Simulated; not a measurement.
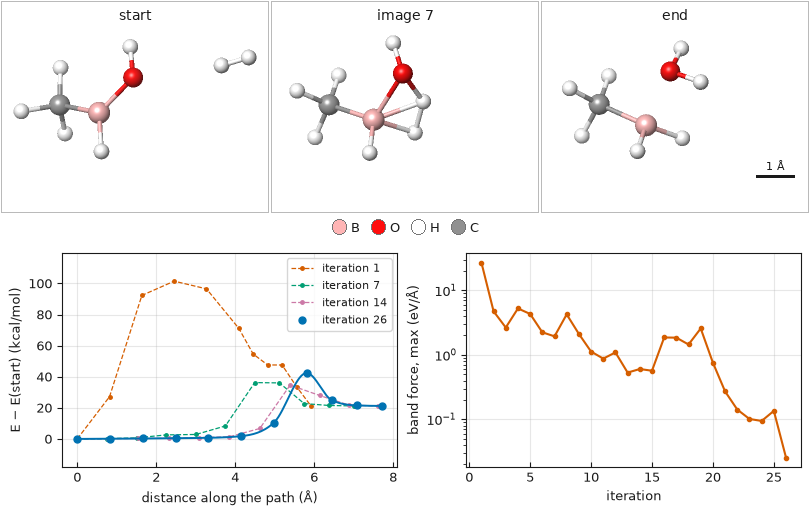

NEB run on CH7BO, made up at the start of CH$_{5}$BO and H2. Images are numbered from 0 (start) to 10 (end). The plot follows the band through its iterations. A ball-and-stick model, seen at a tilt.

Theory: RKS B3LYP-D4/cc-pVDZ. Set-up: 9 movable images; climbing image; force threshold 0.05 eV/Å; iteration limit 60; starting path through a guess of the saddle point.

### Did the band converge, and can the barrier be trusted?

The result is final at these settings. The band converged in 26 iterations. The largest component of the band force went from 27 to 0.025 eV/Å. The climbing image converged on the top of the path. Its vibrational analysis gives one imaginary mode (1339i cm⁻¹), as a transition state must have. The first iteration put the highest image at 101.5 kcal/mol. The highest point, image 7, lies 42.4 kcal/mol above the start and 21.2 kcal/mol above the end; the end is at +21.2 kcal/mol relative to the start.

Limits of the set-up: the start holds two separate molecules, 2.5 Å apart at their closest, whose relative position is a soft coordinate.

The run took 7 min on 1 thread of Arm Neoverse V2, with other jobs on the host, peak memory 0.13 GiB.
